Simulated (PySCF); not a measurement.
System: C2H3Cl3InN (In(NCMe)Cl3).

Input

```
{"job": {"kind": "uv", "xc": "wB97X-D", "basis": "def2-SVPD", "ip": true, "nstates": 10}, "charge": 0, "multiplicity": 1}
In     0.191012     0.042167    -2.545042
N      0.084352     0.013783    -0.230311
C     -0.013069    -0.016128     0.916565
C     -0.142292    -0.056056     2.354959
H     -1.205935    -0.119378     2.626203
H      0.289270     0.856147     2.790916
H      0.385730    -0.935928     2.749275
Cl     2.516312     0.064868    -2.823483
Cl    -0.999473     2.021197    -2.913273
Cl    -0.981246    -1.947421    -2.921389
```

Launched as:

```sh
OMP_NUM_THREADS=1 python probes_run.py task.json out
```

Geometry: PBE0-D3(BJ)/def2-SVP; core potentials replace the inner electrons of In.

All numbers below come from PySCF, wB97X-D/def2-SVPD, SCF density, gas phase, scalar-relativistic core potentials on the heavy atoms.

**What will maps of the electron density and electron localisation function show?**

C–N (1.15 Å): the density is about 3.5 e/Å³ at the midpoint; the ELF peaks at about 0.85 between the atoms: a multiple bond.
C–C (1.44 Å): ρ at the midpoint is about 1.8 e/Å³; the ELF peaks at about 0.95 between the atoms: localised, covalent bonding.
In–N (2.32 Å): the density is about 0.34 e/Å³ at the midpoint; the ELF peaks at about 0.95 in the valence shell of N, 0.6 Å from its nucleus, and drops to about 0.10 between the two atoms.
In–Cl (2.34 Å): ρ at the midpoint is about 0.52 e/Å³; the ELF peaks at about 0.80 in the valence shell of Cl, 0.9 Å from its nucleus, and drops to about 0.15 between the two atoms.

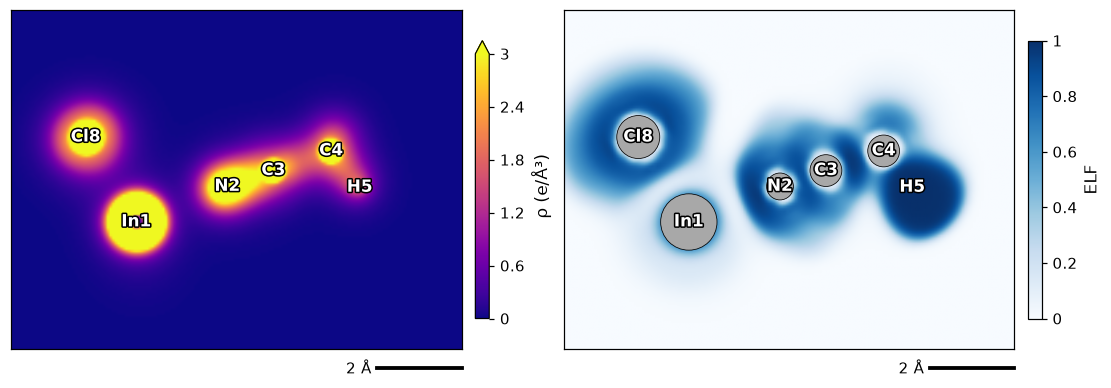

Computed electron density and electron localisation function on the plane of atoms N2, In1 and Cl8, in this order. Grey discs cover the atomic cores in the ELF map. 

The TDDFT wB97X-D/def2-SVPD run behind this (10 atoms in its input) took 5.3 min of wall time on one thread of Arm Neoverse V1, with a peak memory of 1.1 GiB. The host was shared, so the time is rough.
